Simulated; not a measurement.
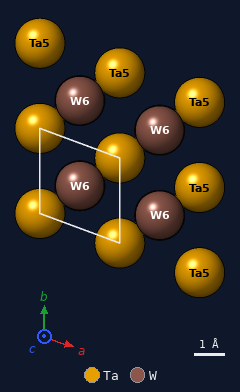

This is the input geometry for a relaxation of crystalline Ta$_{5}$W (a generated structure, set up in Cmmm). Style: spheres-only. Shown: the cell of the calculation, repeated 2 × 2 × 1 with one cell outlined, along the c axis.

Method: DFT PBE, scalar-relativistic, plane waves, PAW.

The input:
```yaml
crystal:
  lattice:
    - [1.6373492408, -2.3523406689, 0.0]
    - [1.6373492408, 2.3523406689, 0.0]
    - [0.0, 0.0, 13.9490177161]
  atoms:
    - { symbol: Ta, position: [0.0, 0.0, 0.1592057541] }
    - { symbol: Ta, position: [0.5, 0.5, 0.3302338035] }
    - { symbol: Ta, position: [0.0, 0.0, 0.5] }
    - { symbol: Ta, position: [0.5, 0.5, 0.6697661965] }
    - { symbol: Ta, position: [0.0, 0.0, 0.8407942459] }
    - { symbol: W, position: [0.5, 0.5, 0.0] }
basis:
  ecutwfc: 420
kpoints:
  mp_grid: { grid: [14, 14, 4] }
hamiltonian:
  xc: pbe
scf:
  occupations: { method: gaussian, width: 0.1 }
output:
  forces: true
  stress: true
  eigenvalues: true
  write_density: true
  write_potential: true
  elf: true
  volumetric_format: npy
relax:
  adjacent_minimum: "off"
  f_tol: 0.01
  max_steps: 80
  cell: { stress_tol: 0.05 }
```

Command:
```bash
dft run input.yaml --threads 1 --pin off --max-ram 2560MiB --backend cpu --events-out ev --progress --plain --runs-dir out
```

**Predict the outcome.**

The energy falls by 0.9 meV per atom in 3 accepted moves (5 points after the start). The largest force component goes from 0.15 to 0.00079 eV/Å. Pressure: −0.49 GPa at the start and 0.01 GPa at the end. The line search rejected the trial step at point 1 of the run, counted from 0. The SCF was repeated once at an unchanged geometry on a basis and grid sized afresh for the cell, which shifted the energy by less than 0.05 meV per atom at most. The largest moves relative to the cell, 0.017 Å, are those of Ta1 and Ta5. Ta5 goes along −c. W stays in place. The volume changes by −0.3 %, with a = b 2.866 → 2.857 Å (−0.3 %), c 13.949 → 13.954 Å (0.0 %), γ 110.3° → 109.8°. Some distances before and after: Ta1–Ta2 3.350 → 3.328 Å, Ta1–W6 2.759 → 2.776 Å, Ta1–Ta2 (another image) 2.894 → 2.882 Å, W6–W6 2.866 → 2.857 Å. The space group stays Cmmm (No. 65). The run took 10 min on 1 thread of Intel(R) Xeon(R) Processor @ 2.50GHz (Skylake/Cascade Lake), on a shared host, peak memory 0.86 GiB.

Step by step:

```tsv
step	E − E(0), meV/atom	largest force component, eV/Å	pressure, GPa	volume, Å³/atom	note
0	0.00	0.1524	-0.49	17.909	
1	2.30	0.2824	2.35	17.650	rejected
2	-0.80	0.0318	-0.35	17.881	
3	-0.88	0.0028	0.16	17.840	
4	-0.88	0.0008	0.01	17.853	
5	-0.86	0.0008	0.01	17.853	same geometry, new basis
```

The structure at the end:

```xyz
6
Lattice="1.6421 -2.3374 0.0000 1.6421 2.3374 0.0000 0.0000 0.0000 13.9542" Properties=species:S:1:pos:R:3 pbc="T T T"
Ta    0.0000    0.0000    2.2381
Ta    1.6421    0.0000    4.6069
Ta    0.0000    0.0000    6.9771
Ta    1.6421    0.0000    9.3473
Ta    0.0000    0.0000   11.7161
W     1.6421    0.0000   13.9542
```
